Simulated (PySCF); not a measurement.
# C4H8S2Si (SMILES C/C=C1/SC[SiH2]S1): what the fields show

Input file:

```
{"job": {"kind": "nmr", "xc": "PBE0", "basis": "pcSseg-1"}, "charge": 0, "multiplicity": 1}
C      2.792018    -0.540443     0.140701
C      1.485878    -0.944939    -0.447372
C      0.354323    -0.250073    -0.374819
S     -1.085416    -0.826471    -1.237035
C     -2.382451    -0.223464    -0.111163
Si    -1.885760     1.530453     0.430891
S      0.242240     1.304223     0.490343
H      3.179098    -1.336385     0.775811
H      3.518439    -0.363563    -0.652193
H      2.684214     0.368122     0.726416
H      1.467184    -1.879766    -0.991919
H     -3.307234    -0.243018    -0.680480
H     -2.470469    -0.924243     0.718503
H     -2.345134     1.829278     1.776947
H     -2.251344     2.508278    -0.586545
```

Launched as:

```sh
OMP_NUM_THREADS=1 python probes_run.py task.json out
```

Geometry: GFN2-xTB.

Level of theory: PySCF, PBE0/pcSseg-1, SCF density, gas phase, non-relativistic.

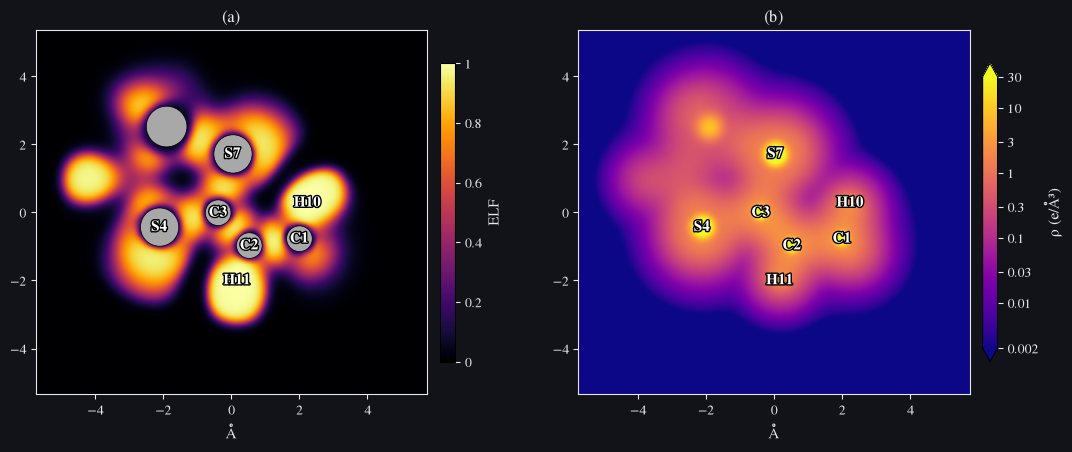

Figure 1. (a) ELF; (b) total electron density on the plane of atoms C2, C3 and S7. Grey discs cover the atomic cores in the ELF map.

Q: Describe what can be read from this map.

A:
- The plane passes through C, S and H nuclei.
- C–C (1.33 Å): ρ at the midpoint is about 2.3 e/Å³; the ELF peaks at about 0.90 between the atoms; a short, multiple covalent bond.
- C–S (1.77 Å): ρ at the midpoint is about 1.3 e/Å³; the ELF peaks at about 0.90 between the atoms (a covalent bond).
- C–H (1.08 Å): ρ at the midpoint is about 2 e/Å³; the ELF climbs to about 1 towards the hydrogen, as it does in any bond to H; an ordinary covalent bond to hydrogen.
- C–C (1.49 Å): the density is about 1.7 e/Å³ at the midpoint; the ELF peaks at about 0.95 between the atoms; localised, covalent bonding.
- The ELF also peaks beside S4 and S7, away from the bonds: lone-pair regions.

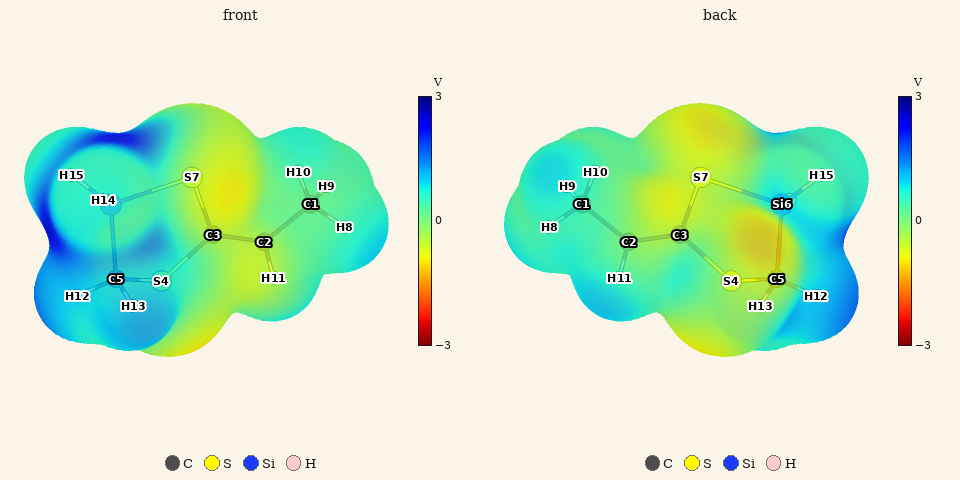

Figure 2. The electrostatic potential painted on the density surface at 0.004 e/bohr³, seen from the front and from behind; the colour scale runs from red (negative) to blue (positive).

Q: Describe the electrostatic potential map.

A: The most negative region (about −1.1 V) lies over S4, the most positive (about +2.4 V) over Si6.

Cost: the PBE0/pcSseg-1 NMR shielding run behind this (15 atoms in its input) took 55 s on one thread of Arm Neoverse N1, with a peak memory of 0.89 GiB. The host was shared with other jobs.
